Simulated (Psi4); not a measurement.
# CH4OZn (SMILES [CH3][Zn][OH]): B3LYP/6-31G

What is the vertical singlet–triplet gap of CH4OZn at B3LYP/6-31G? The job is set up through a Python script.

The calculation is run with Psi4 1.11.

### Step 1. Starting point

The species is CH4OZn (7 atoms), meant as a singlet with charge 0. As SMILES, `[CH3][Zn][OH]`. The shape is that of a PBE0-D4/def2-TZVP optimisation.

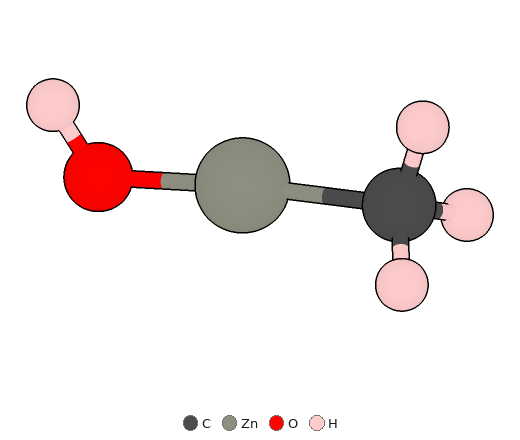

The structure, seen from a chosen angle (carbon dark grey, zinc grey, oxygen red, hydrogen pink).

### Step 2. The energy at B3LYP/6-31G

job.py

```python
import psi4

psi4.set_memory('1600 MB')
psi4.set_num_threads(1)
psi4.core.set_output_file('psi4.out', False)

m = psi4.geometry("""
0 1
C     -1.85949051     1.24022726    -0.62379859
Zn     1.08375793    -0.75740223     0.08938405
O      3.83368739    -2.64523863     0.52232030
H     -3.31798113     0.09013994    -1.52255234
H     -1.38857076     2.80038514    -1.88953715
H     -2.63994740     2.03145558     1.11493841
H      4.40381776    -2.88844638     2.22288484
units au
symmetry c1
""")

psi4.set_options({
    'basis': '6-31G',
    'puream': True,
    'scf_type': 'pk',
    'dft_radial_points': 99,
    'dft_spherical_points': 590,
})

E, wfn = psi4.energy("b3lyp", return_wfn=True)
print(f'total energy {E:.8f} hartree = {E * 27.211386:.5f} eV')
```

Launch:

```
python job.py
```

psi4.out (excerpt; [...] marks lines left out):

```text
[...]
  Running in c1 symmetry.
[...]
  Nuclear repulsion =  171.561528893280212
[...]
  Multiplicity = 1
[...]
  Nalpha       = 24
  Nbeta        = 24
[...]
    Number of basis functions: 53
[...]
   @RKS iter   1: -1892.74491741051679   -1.20022e+00   5.49736e-02 DIIS/ADIIS
[...]
   @RKS iter  10: -1894.83700476808781   -5.19026e-09   3.61886e-07 DIIS
[...]
    Orbital Energies [Eh]
    ---------------------
    Doubly Occupied:
       1A   -347.257897     2A    -42.228928     3A    -37.212621
       4A    -37.212545     5A    -37.212057     6A    -19.105413
       7A    -10.161626     8A     -4.807555     9A     -3.198428
      10A     -3.198263    11A     -3.197082    12A     -0.944200
      13A     -0.680366    14A     -0.500246    15A     -0.466059
      16A     -0.465251    17A     -0.453712    18A     -0.453695
      19A     -0.406999    20A     -0.388819    21A     -0.385145
      22A     -0.306144    23A     -0.277412    24A     -0.267447
[...]
  @RKS Final Energy: -1894.83700476808781
   => Energetics <=
    Nuclear Repulsion Energy =            171.5615288932802116
    One-Electron Energy =               -2981.8781961849585969
    Two-Electron Energy =                 985.3663529046087888
    DFT Exchange-Correlation Energy =     -69.8866903810184397
    Empirical Dispersion Energy =           0.0000000000000000
    VV10 Nonlocal Energy =                  0.0000000000000000
    Total Energy =                      -1894.8370047680878088
[...]
 Multipole Moments:
 ------------------------------------------------------------------------------------
     Multipole            Electronic (a.u.)      Nuclear  (a.u.)        Total (a.u.)
 ------------------------------------------------------------------------------------
 L = 1.  Multiply by 2.5417464519 to convert [e a0] to [Debye]
 Dipole X            :          3.1473245           -3.6036999           -0.4563754
 Dipole Y            :         -2.1363420            2.5072227            0.3708806
 Dipole Z            :          0.7653994           -0.2126298            0.5527696
 Magnitude           :                                                    0.8070844
[...]
```

Standard output:

```text
total energy -1894.83700477 hartree = -51561.14114 eV
```

Wall time 6.3 s (1 thread of Intel Xeon 6975P-C (Granite Rapids), shared host); peak memory 0.71 GiB.

### Step 3. The triplet at the same level

calc.py

```python
import psi4

psi4.set_memory(1600000000)
psi4.set_num_threads(1)
psi4.core.set_output_file('output.dat', False)

m = psi4.geometry("""
0 3
C     -1.85949051     1.24022726    -0.62379859
Zn     1.08375793    -0.75740223     0.08938405
O      3.83368739    -2.64523863     0.52232030
H     -3.31798113     0.09013994    -1.52255234
H     -1.38857076     2.80038514    -1.88953715
H     -2.63994740     2.03145558     1.11493841
H      4.40381776    -2.88844638     2.22288484
units au
symmetry c1
""")

options = {'basis': '6-31G', 'reference': 'uks', 'puream': True, 'scf_type': 'pk', 'dft_radial_points': 99, 'dft_spherical_points': 590, 'maxiter': 100}
psi4.set_options(options)

energy_value, wavefunction = psi4.energy('b3lyp', molecule=m, return_wfn=True)
print(f'b3lyp energy: {energy_value:.10f} Eh')
```

Launch:

```
python calc.py
```

output.dat (excerpt; [...] marks lines left out):

```text
[...]
  Running in c1 symmetry.
[...]
  Nuclear repulsion =  171.561528893280212
[...]
  Multiplicity = 3
[...]
  Nalpha       = 25
  Nbeta        = 23
[...]
    Number of basis functions: 53
[...]
   @UKS iter   1: -1892.34085986000173   -7.96165e-01   5.58075e-02 ADIIS/DIIS
[...]
   @UKS iter  15: -1894.62812667225126   -3.97338e-08   2.90950e-07 DIIS
[...]
   @S^2 Observed:                2.003175363E+00
[...]
    Orbital Energies [Eh]
    ---------------------
    Alpha Occupied:
       1A   -347.277813     2A    -42.250678     3A    -37.235029
       4A    -37.234919     5A    -37.231263     6A    -19.293792
       7A    -10.145897     8A     -4.832435     9A     -3.226245
      10A     -3.224332    11A     -3.217552    12A     -1.126289
      13A     -0.674814    14A     -0.609500    15A     -0.525692
      16A     -0.510264    17A     -0.475216    18A     -0.475062
      19A     -0.468873    20A     -0.461500    21A     -0.425092
      22A     -0.381200    23A     -0.379067    24A     -0.298861
      25A     -0.095890
    Alpha Virtual:
[...]
  @UKS Final Energy: -1894.62812667225126
   => Energetics <=
    Nuclear Repulsion Energy =            171.5615288932802116
    One-Electron Energy =               -2979.8197430660566170
    Two-Electron Energy =                 983.4328994249724474
    DFT Exchange-Correlation Energy =     -69.8028119244474823
    Empirical Dispersion Energy =           0.0000000000000000
    VV10 Nonlocal Energy =                  0.0000000000000000
    Total Energy =                      -1894.6281266722512555
  UHF NO Occupations:
  HONO-2 :   23  A 1.9993214
  HONO-1 :   24  A 1.0000000
[...]
 Multipole Moments:
 ------------------------------------------------------------------------------------
     Multipole            Electronic (a.u.)      Nuclear  (a.u.)        Total (a.u.)
 ------------------------------------------------------------------------------------
 L = 1.  Multiply by 2.5417464519 to convert [e a0] to [Debye]
 Dipole X            :          3.8628415           -3.6036999            0.2591415
 Dipole Y            :         -2.7059897            2.5072227           -0.1987671
 Dipole Z            :          0.0337758           -0.2126298           -0.1788540
 Magnitude           :                                                    0.3723593
[...]
```

The script printed:

```text
b3lyp energy: -1894.6281266723 Eh
```

Run time: 12 s. Hardware: 1 thread of Intel Xeon 6975P-C (Granite Rapids), shared host; peak memory 0.71 GiB.

### Step 4. Results

Level: B3LYP/6-31G.

| quantity | value |
| --- | --- |
| singlet: total energy | -1894.83700 Eh |
| singlet: dipole moment | 2.05 D |
| singlet: HOMO energy | -7.28 eV |
| singlet: LUMO energy | -0.38 eV |
| singlet: HOMO–LUMO gap | 6.90 eV |
| triplet: total energy | -1894.62813 Eh |
| triplet: dipole moment | 0.95 D |
| triplet: HOMO energy (highest over α and β) | -2.61 eV |
| triplet: ⟨S²⟩ | 2.003 |
| vertical energy of the triplet above the singlet | 5.684 eV |

In words: At this shape the triplet lies 5.68 eV (131 kcal/mol) above the singlet.
